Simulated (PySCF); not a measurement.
# NiH₁₀O₅ (+2): ligand-field states, spin distribution

What do calculations give for the ligand-field states, spin distribution of NiH₁₀O₅ (+2)?

Programs: PySCF 2.14.0, with routines of our own; each step states its level. All values are computed. Atoms count from 0.

### 1 The starting structure

16 atoms, charge 2, states of the metal's open shell are computed; geometry from: model start, shaken.

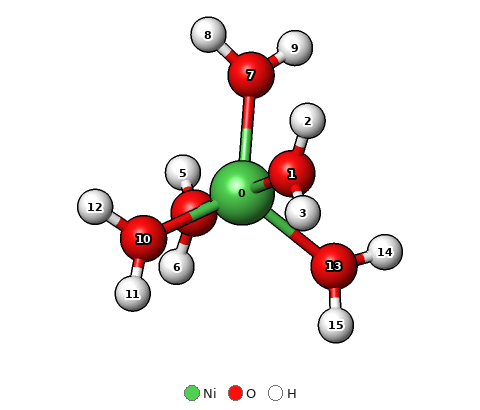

The starting geometry (nickel green, oxygen red, hydrogen white); sticks join atoms by distance alone.

### 2 Geometry optimisation at PBE0-D3(BJ)/def2-SVP

The job: settings as JSON, then the geometry in Å.

```
{"job": {"xc": "PBE0", "basis": "def2-SVP", "d3": "d3bj", "grid": 1, "maxiter": 45, "solvent": "water", "kind": "geom"}, "charge": 2, "metal": "Ni", "open_shell": "d8"}
Ni     0.000020     0.004480    -0.004110
O     -0.013360    -0.006820     1.975130
H      0.775900     0.020100     2.557620
H     -0.784310     0.007350     2.570350
O      0.001580    -0.013960    -1.990440
H      0.785430    -0.020160    -2.571860
H     -0.803520    -0.019340    -2.592630
O      1.986470    -0.019010     0.004070
H      2.567350     0.772200    -0.037750
H      2.556920    -0.775730     0.001700
O     -1.017950     1.716220    -0.014680
H     -1.965800     1.849770    -0.012110
H     -0.611820     2.622120    -0.008750
O     -0.996680    -1.721730     0.000960
H     -0.629710    -2.607710     0.020380
H     -1.976880    -1.820960     0.001790
```

Launch:

```
$ OMP_NUM_THREADS=1 python lf_run.py task.json out
```

This one command runs all jobs of the session in turn.

Output:

```text
step   0  E = -1889.12909339  max force = 0.035604
step   1  E = -1889.13689058  max force = 0.006090
step   2  E = -1889.13833767  max force = 0.005383
step   3  E = -1889.14107529  max force = 0.009874
step   4  E = -1889.14196919  max force = 0.006606
step   5  E = -1889.14283385  max force = 0.006145
step   6  E = -1889.14336723  max force = 0.004254
step   7  E = -1889.14366432  max force = 0.003225
step   8  E = -1889.14415851  max force = 0.003129
step   9  E = -1889.14469603  max force = 0.002807
step  10  E = -1889.14526822  max force = 0.003892
step  11  E = -1889.14593928  max force = 0.005620
step  12  E = -1889.14649815  max force = 0.004882
step  13  E = -1889.14710398  max force = 0.003983
step  14  E = -1889.13519123  max force = 0.014431
step  15  E = -1889.14800536  max force = 0.004948
step  16  E = -1889.14817250  max force = 0.002445
step  17  E = -1889.14854620  max force = 0.001635
step  18  E = -1889.14874499  max force = 0.002392
step  19  E = -1889.14890578  max force = 0.001713
step  20  E = -1889.14913464  max force = 0.001303
step  21  E = -1889.14940378  max force = 0.003027
step  22  E = -1889.14965575  max force = 0.002350
step  23  E = -1889.14986705  max force = 0.001474
step  24  E = -1889.14992683  max force = 0.001339
step  25  E = -1889.14998829  max force = 0.001353
step  26  E = -1889.15006112  max force = 0.001399
step  27  E = -1889.15012521  max force = 0.001062
step  28  E = -1889.15018310  max force = 0.001124
step  29  E = -1889.15019845  max force = 0.000772
step  30  E = -1889.15020818  max force = 0.000449
optimisation converged
```

Wall time 12 min (1 thread of AMD EPYC 9R45, shared host); peak memory 1.4 GiB.

Relaxation path: (the energy doesn't fall at every step)

| step | energy from step 0 (eV) | largest force component (eV/Å) |
| --- | --- | --- |
| 0 | 0.0000 | 1.8308 |
| 1 | -0.2122 | 0.3132 |
| 2 | -0.2515 | 0.2768 |
| 3 | -0.3260 | 0.5077 |
| 4 | -0.3504 | 0.3397 |
| 5 | -0.3739 | 0.3160 |
| 6 | -0.3884 | 0.2187 |
| 7 | -0.3965 | 0.1658 |
| 8 | -0.4099 | 0.1609 |
| 9 | -0.4246 | 0.1443 |
| 10 | -0.4401 | 0.2001 |
| 11 | -0.4584 | 0.2890 |
| 12 | -0.4736 | 0.2510 |
| 13 | -0.4901 | 0.2048 |
| 14 | -0.1659 | 0.7421 |
| 15 | -0.5146 | 0.2544 |
| 16 | -0.5192 | 0.1257 |
| 17 | -0.5293 | 0.0841 |
| 18 | -0.5347 | 0.1230 |
| 19 | -0.5391 | 0.0881 |
| 20 | -0.5454 | 0.0670 |
| 21 | -0.5527 | 0.1557 |
| 22 | -0.5595 | 0.1208 |
| 23 | -0.5653 | 0.0758 |
| 24 | -0.5669 | 0.0689 |
| 25 | -0.5686 | 0.0696 |
| 26 | -0.5706 | 0.0719 |
| 27 | -0.5723 | 0.0546 |
| 28 | -0.5739 | 0.0578 |
| 29 | -0.5743 | 0.0397 |
| 30 | -0.5746 | 0.0231 |

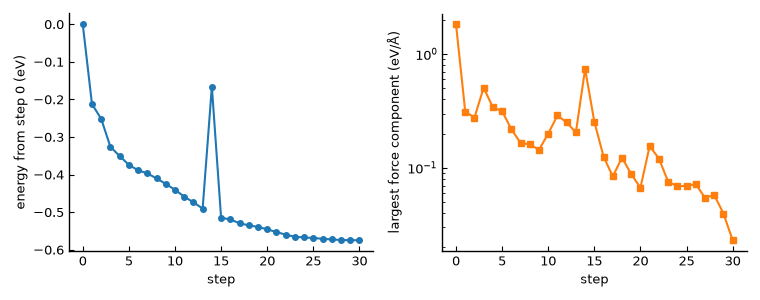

Energy and force, step by step.

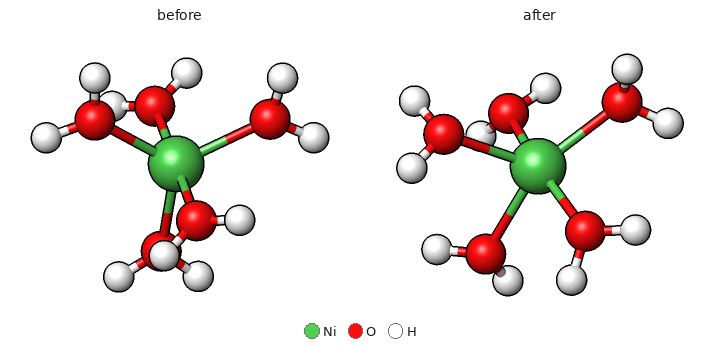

Before and after, at one scale.

Close pairs (by a distance rule), those that changed most:

| bond | before (Å) | after (Å) | change (Å) |
| --- | --- | --- | --- |
| Ni0–O13 | 1.993 | 2.096 | +0.103 |
| Ni0–O10 | 1.992 | 2.084 | +0.093 |
| Ni0–O1 | 1.979 | 2.036 | +0.057 |
| O4–H6 | 1.005 | 0.969 | -0.036 |
| Ni0–O7 | 1.987 | 2.013 | +0.026 |
| O10–H12 | 0.993 | 0.969 | -0.024 |
| O7–H9 | 0.948 | 0.970 | +0.022 |
| O13–H15 | 0.985 | 0.968 | -0.017 |

The end geometry stands in the next job.

| at the end point | value |
| --- | --- |
| point group (found at 0.08 Å tolerance) | C1 |
| rotational constants (GHz, main isotopes) | 2.139, 2.030, 1.583 |
| ⟨S²⟩ | 2.002 |

### 3 Ligand-field states: state-averaged CASSCF in water

The job: settings as JSON, then the geometry in Å.

```
{"job": {"kind": "lf", "basis": {"metal": "x2c-TZVPall", "ligand": "x2c-SVPall"}, "nevpt": true, "solvent": "water"}, "charge": 2, "metal": "Ni", "open_shell": "d8"}
Ni     0.000000     0.000000     0.000000
O      2.027107    -0.004111    -0.189265
H      2.394041    -0.677558    -0.781557
H      2.511212     0.814341    -0.373600
O     -1.936509     0.081109    -0.393518
H     -2.382829    -0.554143    -0.973075
H     -2.314288     0.954150    -0.580044
O      0.113129    -1.884044    -0.699868
H     -0.317748    -2.081044    -1.546096
H     -0.153726    -2.598182    -0.099886
O      0.027447     2.054143    -0.351777
H      0.597040     2.614036     0.196404
H      0.161745     2.358185    -1.261959
O      0.253793     0.404666     2.041153
H      1.150271     0.379762     2.405502
H     -0.179278     1.164519     2.456060
```

Method: state-averaged CASSCF of the metal d shell, SC-NEVPT2 on the averaged canonical orbitals, state-interaction spin-orbit coupling.

Output:

```text
basis functions 168, electrons 76, active (8e, 5o)
stage 1: DIIS on the effective Fock matrix, level shift 0.30
cycle   1  E = -1898.4264331652  dE = -1.898e+03  max|g| = 4.682e-01
cycle   2  E = -1898.6970703812  dE = -2.706e-01  max|g| = 4.822e-01
cycle   3  E = -1898.8514747848  dE = -1.544e-01  max|g| = 6.413e-01
cycle   4  E = -1898.9953964404  dE = -1.439e-01  max|g| = 1.045e-01
cycle   5  E = -1899.0245620016  dE = -2.917e-02  max|g| = 3.586e-02
cycle   6  E = -1899.0276468606  dE = -3.085e-03  max|g| = 3.807e-02
cycle   7  E = -1899.0163702605  dE =  1.128e-02  max|g| = 4.049e-02
cycle   8  E = -1899.0069207033  dE =  9.450e-03  max|g| = 5.259e-02
cycle   9  E = -1898.9962153690  dE =  1.071e-02  max|g| = 7.159e-02
cycle  10  E = -1898.9623829913  dE =  3.383e-02  max|g| = 1.288e-01
cycle  11  E = -1898.8677523595  dE =  9.463e-02  max|g| = 1.761e-01
cycle  12  E = -1898.6509006549  dE =  2.169e-01  max|g| = 2.723e-01
cycle  13  E = -1898.3462572248  dE =  3.046e-01  max|g| = 4.368e-01
cycle  14  E = -1898.0385086853  dE =  3.077e-01  max|g| = 5.818e-01
cycle  15  E = -1897.7643267651  dE =  2.742e-01  max|g| = 7.597e-01
stage 2: quasi-Newton rotations from the point of smallest gradient
cycle  17  E = -1899.0322780021  dE = -7.716e-03  max|g| = 3.430e-02
cycle  18  E = -1899.0327512770  dE = -4.733e-04  max|g| = 1.894e-02
cycle  19  E = -1899.0329393103  dE = -1.880e-04  max|g| = 8.497e-04
cycle  20  E = -1899.0329416666  dE = -2.356e-06  max|g| = 5.398e-04
cycle  21  E = -1899.0329422016  dE = -5.350e-07  max|g| = 4.739e-05
cycle  22  E = -1899.0329422220  dE = -2.042e-08  max|g| = 1.309e-05
cycle  23  E = -1899.0329422236  dE = -1.501e-09  max|g| = 4.225e-06
converged average energy = -1899.0329422236

 mult deg   label        CASSCF/cm-1   NEVPT2/cm-1
   3   1   3F                  0.0           0.0
   3   1   3F               2352.1        3024.5
   3   1   3F               3148.9        3880.5
   3   1   3F               6491.6        8117.8
   3   1   3F               7550.7        9619.7
   3   1   3F               8844.8       11390.9
   3   1   3F               9418.1       12091.0
   1   1   1D              16123.3       13171.5
   1   1   1D              18073.5       16130.7
   1   1   1D              19987.0       18725.6
   1   1   1D              20517.3       19296.4
   3   1   3P              22690.5       21237.3
   1   1   1D              23927.1       23839.2
   3   1   3P              25999.8       25123.8
   1   1   1G              26490.0       25197.7
   3   1   3P              26896.2       26194.8
   1   1   1G              28960.6       28534.7
   1   1   1G              29807.4       29312.2
   1   1   1G              31179.5       30868.4
   1   1   1G              31418.3       31458.0
   1   1   1G              32725.9       32689.5
   1   1   1G              33036.0       33122.9
   1   1   1G              33802.3       34047.8
   1   1   1G              33949.5       34208.9
   1   1   1S              67600.6       60996.6

spin-orbit levels / cm-1
      0.00  x1  3F 0.95 3F 0.03
     35.14  x1  3F 0.96 3F 0.04
     58.90  x1  3F 0.97
   2918.62  x1  3F 0.81 3F 0.17
   3013.93  x1  3F 0.78 3F 0.21
   3294.03  x1  3F 0.95 3F 0.04
   4109.38  x1  3F 0.95
   4227.80  x1  3F 0.83 3F 0.15
   4379.69  x1  3F 0.76 3F 0.19 3F 0.04
   8025.52  x1  3F 0.89 3F 0.06
   8159.59  x1  3F 0.89 3F 0.07
   8297.76  x1  3F 0.95
   9624.85  x1  3F 0.87 3F 0.07 3F 0.04
   9690.09  x1  3F 0.80 3F 0.09 3F 0.06
   9942.64  x1  3F 0.93 3F 0.04
  11442.83  x1  3F 0.77 3F 0.18
  11485.22  x1  3F 0.73 3F 0.19 3F 0.06
  11785.61  x1  3F 0.89 3F 0.05
  12355.58  x1  3F 0.89 1D 0.07
  12604.22  x1  3F 0.75 3F 0.20
  12642.62  x1  3F 0.76 3F 0.17 3F 0.04
  13626.67  x1  1D 0.86 3F 0.07
  16445.46  x1  1D 0.95
  18843.41  x1  1D 0.93 3P 0.05
  19316.46  x1  1D 0.88 3P 0.10
  21452.00  x1  3P 0.98
  21579.43  x1  3P 0.94 1D 0.04
  21663.68  x1  3P 0.89 1D 0.10
  23585.41  x1  1D 0.76 3P 0.16 3P 0.07
  25278.46  x1  1G 0.49 3P 0.43 1D 0.06
```

Run time: 6.5 s. Hardware: 1 thread of AMD EPYC 9R45, shared host; peak memory 0.71 GiB.

From this job:

```csv
quantity,value
spin-orbit constant ζ,650 cm⁻¹
```

Powder susceptibility:

| T (K) | χT (cm³ K/mol) | μ(eff) |
| --- | --- | --- |
| 2 | 0.108 | 0.93 |
| 5 | 0.270 | 1.47 |
| 10 | 0.537 | 2.07 |
| 20 | 0.975 | 2.79 |
| 30 | 1.230 | 3.14 |
| 50 | 1.438 | 3.39 |
| 75 | 1.520 | 3.49 |
| 100 | 1.554 | 3.52 |
| 150 | 1.587 | 3.56 |
| 200 | 1.610 | 3.59 |
| 250 | 1.631 | 3.61 |
| 300 | 1.651 | 3.63 |

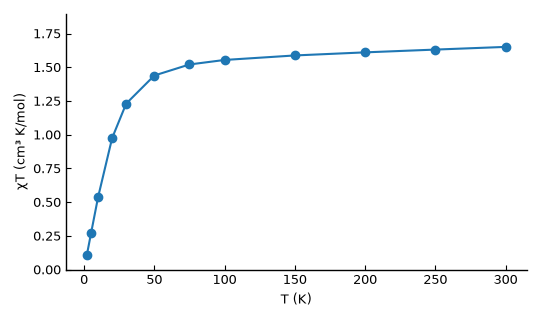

χT against temperature.

Orbitals, density, ELF and potential are computed afterwards from the orbital file.

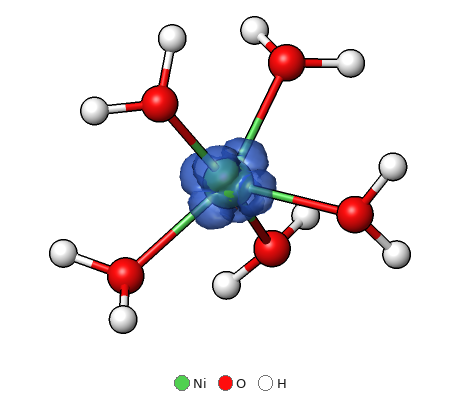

Spin density at ±0.4 e/Å³ (alpha excess blue, beta excess red).

In these pictures sticks join atoms by distance alone, so bonds to metals can be missing or extra.

### 4 Spin distribution: unrestricted DFT, spin states

Settings changed since step 3:

```diff
@@ -1,2 +1,2 @@
-{"job": {"kind": "lf", "basis": {"metal": "x2c-TZVPall", "ligand": "x2c-SVPall"}, "nevpt": true, "solvent": "water"}, "charge": 2, "metal": "Ni", "open_shell": "d8"}
+{"job": {"kind": "spin", "xc": "BP86"}, "charge": 2, "metal": "Ni", "open_shell": "d8"}
 Ni     0.000000     0.000000     0.000000
```

Level: unrestricted DFT energies of the spin multiplicities at one geometry, beside CASSCF and NEVPT2 of the metal shell.

Output:

```text
multiplicity 3
final grid: 122800 points
cycle   1  E = -1902.8067782133  dE = -8.283e-02  |g| = 8.591e-02  |ddm| = 6.324e-01
cycle   2  E = -1902.7999285161  dE =  6.850e-03  |g| = 1.794e-01  |ddm| = 1.811e-01
cycle   3  E = -1902.8093778926  dE = -9.449e-03  |g| = 5.994e-02  |ddm| = 9.974e-02
cycle   4  E = -1902.8098449728  dE = -4.671e-04  |g| = 1.602e-02  |ddm| = 2.746e-02
cycle   5  E = -1902.8099167718  dE = -7.180e-05  |g| = 6.136e-03  |ddm| = 1.204e-02
cycle   6  E = -1902.8099288624  dE = -1.209e-05  |g| = 9.923e-04  |ddm| = 5.454e-03
cycle   7  E = -1902.8099298225  dE = -9.601e-07  |g| = 7.023e-04  |ddm| = 2.449e-03
converged SCF energy = -1902.8099298225
multiplicity 1
final grid: 122800 points
cycle   1  E = -1902.6490563725  dE = -6.162e-03  |g| = 4.310e-01  |ddm| = 1.456e+00
cycle   2  E = -1902.6807168977  dE = -3.166e-02  |g| = 5.549e-01  |ddm| = 1.459e+00
cycle   3  E = -1902.7458626981  dE = -6.515e-02  |g| = 3.298e-01  |ddm| = 3.595e-01
cycle   4  E = -1902.7574256948  dE = -1.156e-02  |g| = 2.124e-01  |ddm| = 1.662e-01
cycle   5  E = -1902.7623417368  dE = -4.916e-03  |g| = 1.319e-01  |ddm| = 1.273e-01
cycle   6  E = -1902.6473788597  dE =  1.150e-01  |g| = 3.979e-01  |ddm| = 1.445e+00
cycle   7  E = -1902.6493722847  dE = -1.993e-03  |g| = 3.895e-01  |ddm| = 1.448e-02
cycle   8  E = -1902.6509361728  dE = -1.564e-03  |g| = 3.828e-01  |ddm| = 1.750e-02
cycle   9  E = -1902.6534681710  dE = -2.532e-03  |g| = 3.677e-01  |ddm| = 7.751e-02
cycle  10  E = -1902.6551332712  dE = -1.665e-03  |g| = 3.609e-01  |ddm| = 3.175e-02
cycle  11  E = -1902.7587038182  dE = -1.036e-01  |g| = 1.725e-01  |ddm| = 1.444e+00
cycle  12  E = -1902.7599132645  dE = -1.209e-03  |g| = 1.551e-01  |ddm| = 2.281e-02
cycle  13  E = -1902.7648459832  dE = -4.933e-03  |g| = 1.016e-01  |ddm| = 1.870e-01
cycle  14  E = -1902.7582968273  dE =  6.549e-03  |g| = 1.726e-01  |ddm| = 1.961e-01
cycle  15  E = -1902.6696440634  dE =  8.865e-02  |g| = 2.930e-01  |ddm| = 1.414e+00
cycle  16  E = -1902.6576481522  dE =  1.200e-02  |g| = 3.566e-01  |ddm| = 3.647e-01
cycle  17  E = -1902.6572585863  dE =  3.896e-04  |g| = 3.558e-01  |ddm| = 4.189e-02
cycle  18  E = -1902.6566050485  dE =  6.535e-04  |g| = 3.594e-01  |ddm| = 1.080e-02
cycle  19  E = -1902.6566604178  dE = -5.537e-05  |g| = 3.586e-01  |ddm| = 6.749e-03
cycle  20  E = -1902.7600414316  dE = -1.034e-01  |g| = 1.260e-01  |ddm| = 1.387e+00
cycle  21  E = -1902.7646260783  dE = -4.585e-03  |g| = 1.062e-01  |ddm| = 3.162e-01
cycle  22  E = -1902.7640096965  dE =  6.164e-04  |g| = 1.110e-01  |ddm| = 8.504e-02
cycle  23  E = -1902.7642352154  dE = -2.255e-04  |g| = 9.794e-02  |ddm| = 2.375e-01
cycle  24  E = -1902.6807037373  dE =  8.353e-02  |g| = 2.687e-01  |ddm| = 1.428e+00
cycle  25  E = -1902.7539689705  dE = -7.327e-02  |g| = 1.341e-01  |ddm| = 1.447e+00
cycle  26  E = -1902.7633140386  dE = -9.345e-03  |g| = 9.809e-02  |ddm| = 2.633e-01
cycle  27  E = -1902.7659555564  dE = -2.642e-03  |g| = 7.944e-02  |ddm| = 2.968e-01
cycle  28  E = -1902.6655903504  dE =  1.004e-01  |g| = 3.136e-01  |ddm| = 1.451e+00
cycle  29  E = -1902.6687814466  dE = -3.191e-03  |g| = 3.090e-01  |ddm| = 2.024e-01
cycle  30  E = -1902.6687953397  dE = -1.389e-05  |g| = 2.985e-01  |ddm| = 2.941e-01
cycle  31  E = -1902.6701593027  dE = -1.364e-03  |g| = 2.956e-01  |ddm| = 1.737e-01
cycle  32  E = -1902.6675958466  dE =  2.563e-03  |g| = 3.045e-01  |ddm| = 2.745e-01
cycle  33  E = -1902.6677934295  dE = -1.976e-04  |g| = 3.017e-01  |ddm| = 4.523e-02
cycle  34  E = -1902.6705283008  dE = -2.735e-03  |g| = 3.052e-01  |ddm| = 3.541e-01
cycle  35  E = -1902.7658745237  dE = -9.535e-02  |g| = 8.008e-02  |ddm| = 1.420e+00
cycle  36  E = -1902.7647597781  dE =  1.115e-03  |g| = 8.824e-02  |ddm| = 2.371e-01
cycle  37  E = -1902.6688196273  dE =  9.594e-02  |g| = 2.989e-01  |ddm| = 1.445e+00
cycle  38  E = -1902.6677573105  dE =  1.062e-03  |g| = 3.025e-01  |ddm| = 3.872e-02
cycle  39  E = -1902.6658185770  dE =  1.939e-03  |g| = 3.126e-01  |ddm| = 1.248e-01
cycle  40  E = -1902.6640500983  dE =  1.768e-03  |g| = 3.181e-01  |ddm| = 1.792e-01
SCF not converged, last energy = -1902.6640500983
restart with level shift 0.25
final grid: 122800 points
cycle   1  E = -1902.7526909171  dE = -1.098e-01  |g| = 8.634e-02  |ddm| = 4.940e-01
cycle   2  E = -1902.7644809684  dE = -1.179e-02  |g| = 3.785e-02  |ddm| = 1.539e-01
cycle   3  E = -1902.7661946470  dE = -1.714e-03  |g| = 4.968e-02  |ddm| = 7.029e-02
cycle   4  E = -1902.7673003449  dE = -1.106e-03  |g| = 1.940e-02  |ddm| = 3.726e-02
cycle   5  E = -1902.7675386247  dE = -2.383e-04  |g| = 1.109e-02  |ddm| = 2.203e-02
cycle   6  E = -1902.7676260519  dE = -8.743e-05  |g| = 3.552e-03  |ddm| = 1.374e-02
cycle   7  E = -1902.7676568234  dE = -3.077e-05  |g| = 2.364e-03  |ddm| = 7.651e-03
cycle   8  E = -1902.7676730117  dE = -1.619e-05  |g| = 1.442e-03  |ddm| = 5.483e-03
cycle   9  E = -1902.7676811704  dE = -8.159e-06  |g| = 1.595e-03  |ddm| = 3.974e-03
cycle  10  E = -1902.7676866362  dE = -5.466e-06  |g| = 1.282e-03  |ddm| = 3.081e-03
cycle  11  E = -1902.7676899696  dE = -3.333e-06  |g| = 1.233e-03  |ddm| = 2.400e-03
cycle  12  E = -1902.7676922641  dE = -2.294e-06  |g| = 9.967e-04  |ddm| = 1.908e-03
cycle  13  E = -1902.7676937774  dE = -1.513e-06  |g| = 9.042e-04  |ddm| = 1.596e-03
cycle  14  E = -1902.7676948118  dE = -1.034e-06  |g| = 7.975e-04  |ddm| = 1.281e-03
cycle  15  E = -1902.7676955447  dE = -7.329e-07  |g| = 6.968e-04  |ddm| = 1.059e-03
level shift removed, Fock matrix diagonalised once more
converged SCF energy = -1902.7676955447
```

Run time: 37 s. Hardware: 1 thread of AMD EPYC 9R45, shared host; peak memory 1 GiB.

### 5 Spin distribution: unrestricted DFT, spin states

Settings changed since step 4:

```diff
@@ -1,2 +1,2 @@
-{"job": {"kind": "spin", "xc": "BP86"}, "charge": 2, "metal": "Ni", "open_shell": "d8"}
+{"job": {"kind": "spin", "xc": "TPSSh"}, "charge": 2, "metal": "Ni", "open_shell": "d8"}
 Ni     0.000000     0.000000     0.000000
```

With the program's defaults for keys left out, this is: unrestricted DFT energies of the spin multiplicities at one geometry, beside CASSCF and NEVPT2 of the metal shell.

Output:

```text
multiplicity 3
final grid: 122800 points
cycle   1  E = -1902.5392780152  dE = -5.535e-02  |g| = 7.787e-02  |ddm| = 4.381e-01
cycle   2  E = -1902.5383831079  dE =  8.949e-04  |g| = 1.238e-01  |ddm| = 7.724e-02
cycle   3  E = -1902.5407464287  dE = -2.363e-03  |g| = 3.388e-02  |ddm| = 4.960e-02
cycle   4  E = -1902.5411162721  dE = -3.698e-04  |g| = 9.627e-03  |ddm| = 2.771e-02
cycle   5  E = -1902.5412179509  dE = -1.017e-04  |g| = 3.881e-03  |ddm| = 1.837e-02
cycle   6  E = -1902.5412554859  dE = -3.754e-05  |g| = 2.699e-03  |ddm| = 1.098e-02
cycle   7  E = -1902.5412924433  dE = -3.696e-05  |g| = 1.583e-03  |ddm| = 1.442e-02
cycle   8  E = -1902.5413162056  dE = -2.376e-05  |g| = 1.192e-03  |ddm| = 1.128e-02
cycle   9  E = -1902.5413462685  dE = -3.006e-05  |g| = 7.429e-04  |ddm| = 2.189e-02
cycle  10  E = -1902.5413527296  dE = -6.461e-06  |g| = 5.951e-04  |ddm| = 8.838e-03
cycle  11  E = -1902.5413554085  dE = -2.679e-06  |g| = 3.452e-04  |ddm| = 5.813e-03
cycle  12  E = -1902.5413566038  dE = -1.195e-06  |g| = 1.114e-04  |ddm| = 5.868e-03
cycle  13  E = -1902.5413566938  dE = -9.005e-08  |g| = 9.824e-05  |ddm| = 9.547e-04
converged SCF energy = -1902.5413566938
multiplicity 1
final grid: 122800 points
cycle   1  E = -1902.4747669762  dE = -7.752e-02  |g| = 1.461e-01  |ddm| = 5.767e-01
cycle   2  E = -1902.4195284731  dE =  5.524e-02  |g| = 5.381e-01  |ddm| = 3.110e-01
cycle   3  E = -1902.4805682356  dE = -6.104e-02  |g| = 7.808e-02  |ddm| = 1.715e-01
cycle   4  E = -1902.4825577494  dE = -1.990e-03  |g| = 1.646e-02  |ddm| = 5.711e-02
cycle   5  E = -1902.4826445974  dE = -8.685e-05  |g| = 7.226e-03  |ddm| = 1.122e-02
cycle   6  E = -1902.4826612860  dE = -1.669e-05  |g| = 1.125e-03  |ddm| = 4.792e-03
cycle   7  E = -1902.4826623355  dE = -1.050e-06  |g| = 4.990e-04  |ddm| = 1.575e-03
cycle   8  E = -1902.4826632125  dE = -8.769e-07  |g| = 2.741e-04  |ddm| = 2.303e-03
converged SCF energy = -1902.4826632125
```

Run time: 29 s. Hardware: 1 thread of AMD EPYC 9R45, shared host; peak memory 0.92 GiB.

(Part 1 of 2 ends here.)
